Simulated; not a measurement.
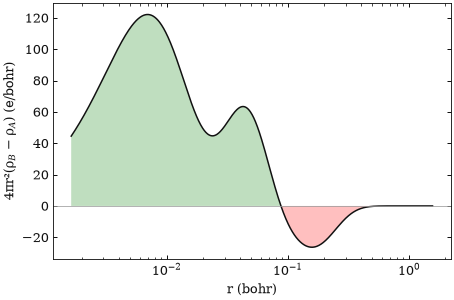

Two nuclei with the same 7 electrons, [He] 2s2 2p3 (high spin), were computed: Am⁸⁸⁺; Ga²⁴⁺. Computed with the in-house radial solver: scalar-relativistic Kohn-Sham, PBE, spin-polarised, spherical densities, finite nucleus.

The plot shows the radial density of run B less that of run A; on the logarithmic r axis, areas aren't charges.

Q: Assign A and B and describe the change of the density.

Answer: A is Ga²⁴⁺; B is Am⁸⁸⁺. B holds 4.4 electrons more than A where the difference is positive (most at r = 0.0069 bohr) and 4.4 electrons fewer where it is negative (most at r = 0.16 bohr), with no net change. The larger nuclear charge draws every shell in.

Of two timed runs behind this, the shorter needed 0.11 s of wall time and the longer 0.12 s, on one thread (processor not recorded).
